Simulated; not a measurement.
CH₅B···HCl

Input

```
crystal:
  periodic: [false, false, false]
  atoms:
    - { symbol: B, position_ang: [0.0, 0.0, 0.0] }
    - { symbol: Cl, position_ang: [0.0, 0.0, 2.21] }
    - { symbol: H, position_ang: [1.0305, 0.0, -0.595] }
    - { symbol: C, position_ang: [-1.3856, 0.0, -0.8] }
    - { symbol: H, position_ang: [-1.9458, -0.9305, -0.5708] }
    - { symbol: H, position_ang: [-1.9898, 0.8797, -0.4946] }
    - { symbol: H, position_ang: [-1.1839, 0.0508, -1.8903] }
    - { symbol: H, position_ang: [0.0623, -1.4126, 0.4698] }
    - { symbol: H, position_ang: [0.0555, -1.258, 1.3665] }
basis:
  gaussian: { orbitals: cc-pVDZ }
hamiltonian:
  xc: pbe0
  dispersion: d4
relax:
  f_tol: 0.15
  max_steps: 25
  restrain:
    - { distance: [0, 7], at: 1.19, k: 30.0 }
    - { distance: [8, 1], at: 1.37, k: 30.0 }
    - { distance: [0, 1], at: 3.06, k: 30.0 }
    - { distance: [8, 7], at: 1.86, k: 30.0 }
output:
  orbitals: {}
```

Command:

```sh
dft run input.yaml --threads 1 --pin off --max-ram 2048MiB --backend cpu --events-out ev --progress --plain --runs-dir out
```

The fields are those of the run's last geometry, not of the input's.

Not at a stationary point (largest force 1.1 eV/Å).

The calculation used RKS PBE0-D4/cc-pVDZ.

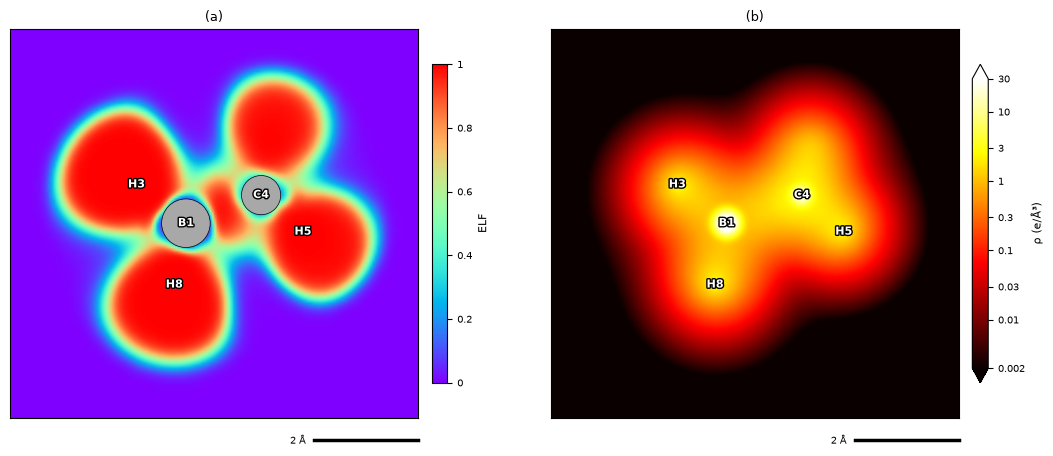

Figure 1. (a) ELF; (b) electron density on the plane of atoms H3, B1 and H8. Grey discs cover the atomic cores in the ELF map.

Question: Describe what can be read from this map.

Answer:
- The section cuts through B, H and C sites.
- C–B (1.55 Å): ρ is about 1.4 e/Å³ halfway; the ELF peaks at about 1 between the atoms (localised, covalent bonding).
- C–H (1.10 Å): ρ at the midpoint is about 1.9 e/Å³; the ELF climbs to about 1 towards the hydrogen, as it does in any bond to H: an ordinary covalent bond to hydrogen.
- B–H (1.20 Å): the density is about 1.2 e/Å³ at the midpoint; the ELF climbs to about 1 towards the hydrogen: a covalent bond by its length.

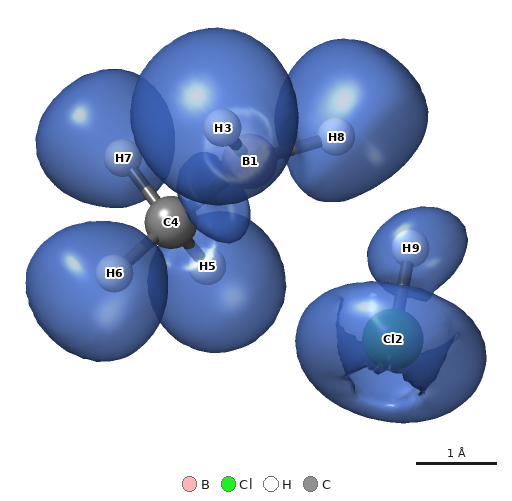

Figure 2. Isosurface of the ELF at 0.85 (blue), seen at a tilt. Core shells and regions of very low density are left out.

Question: Where are the electrons localised?

Answer: The ELF exceeds this value in one region between bonded B–C atoms (shared pairs), six regions around hydrogen nuclei and one ring or bowl of non-bonding electrons around Cl.


B1···H9 (2.34 Å): the ELF dips to about 0.10 between them.

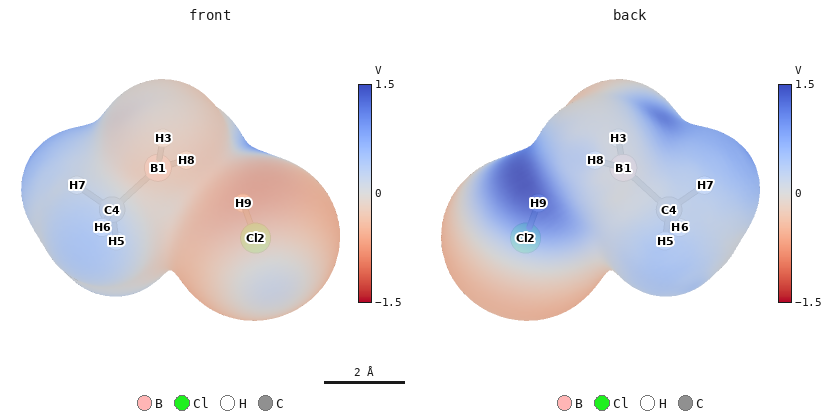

Figure 3. The electrostatic potential painted on the density surface at 0.001 e/bohr³, seen from the front and from behind; the colour scale runs from red (negative) to blue (positive).

Question: Describe the electrostatic potential map.

Answer: The most negative region (about −0.5 V) lies over Cl2, the most positive (about +1.4 V) over H9. Cl2 shows a σ-hole: about +0.2 V at the tip opposite its bond, against about −0.4 V on its flanks.

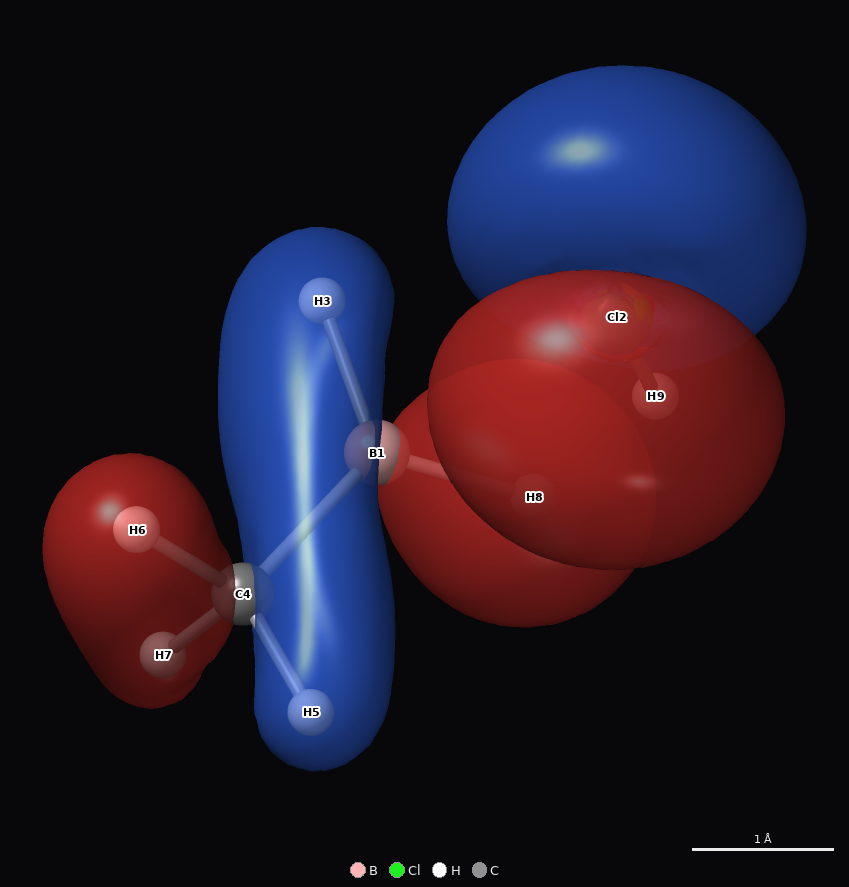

Figure 4. The HOMO−1 at ±0.08 Å⁻³ᐟ² (blue and red are the two phases), seen at an oblique angle.

Question: Where does this orbital lie, and at what energy?

Answer: By Hirshfeld shares it lies mainly on Cl2 (about 70 %), B1 (about 10 %), H8 (about 5 %) and C4 (about 5 %); largely a lone pair of Cl2. Its energy is −9.29 eV.

Timing: the PBE0-D4/cc-pVDZ relaxation behind this (9 atoms in its input) took 29 s (wall time) on one thread of Arm Neoverse V1, with a peak memory of 0.14 GiB. The host was shared, and the program was a development build.
